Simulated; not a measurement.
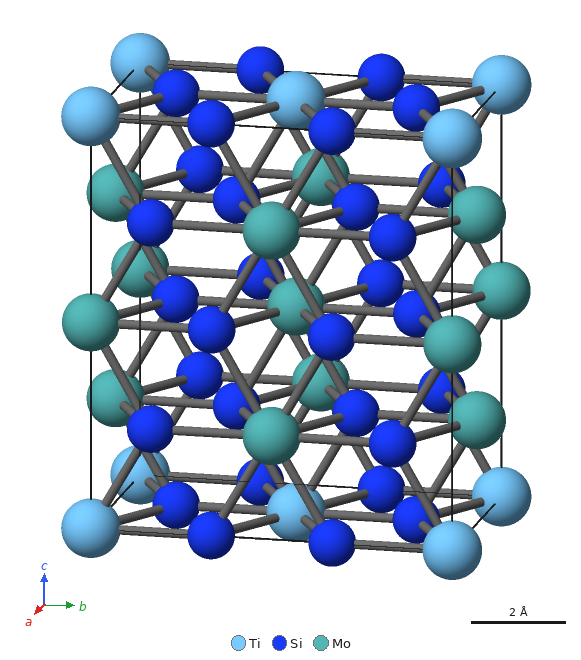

This ball-and-stick model is shown slightly off an axis. The lines enclose the conventional unit cell; boundary atoms appear with their images.

TiSi$_{8}$Mo$_{3}$, space group Cmmm (No. 65), a = 4.567 Å, b = 7.928 Å, c = 9.100 Å, α = 90.00°, β = 90.00°, γ = 90.00°. Provenance: a structure type filled with these elements by a generator (whether the compound takes this form wasn't checked). Earlier steps of the study, as a rule a relaxation of our own, may have changed the cell and positions, so they can lie some per cent off the listed ones. It was run through an electronic-structure code as a DFT input.

This one geometry was computed with an electronic-structure code (DFT, plane waves, PAW) at three levels of theory: PBEsol, r2SCAN and PBE.

Which level gives the highest pressure at this volume, and what does that say about its equilibrium volume?

Answer. Highest: PBE (0.0 GPa), which points to the largest equilibrium volume. Lowest, with the smallest volume: PBEsol (-4.6 GPa). Levels within 0.5 GPa of each other can't be told apart.

How does the band gap change with the level of theory?

Answer. All levels give a metal.

Collect the results in a table.

Answer.
| level | cutoff (eV) | k-mesh of the run's cell | gap (eV) | pressure (GPa) |
| --- | --- | --- | --- | --- |
| PBEsol | 420 | 10×10×4 | metal | -4.6 |
| r2SCAN | 500 | 10×10×4 | metal | -3.3 |
| PBE | 420 | 10×10×4 | metal | 0.0 |

Gaps are taken on the k-mesh, the band path or extra points of each run.

Wall time of the runs with 12 atoms in the input: PBE single point, 49 s; PBEsol single point, 49 s; r2SCAN single point, 87 s. They ran on 4 threads of Intel Xeon Platinum 8259CL (Skylake/Cascade Lake). Launch command: `dft run input.yaml --threads 4 --pin off --max-ram 8192MiB --backend cpu --events-out ev --progress --plain --runs-dir out`. This isn't a like-for-like benchmark. The hosts were shared, so the times are rough. The program was a development build.
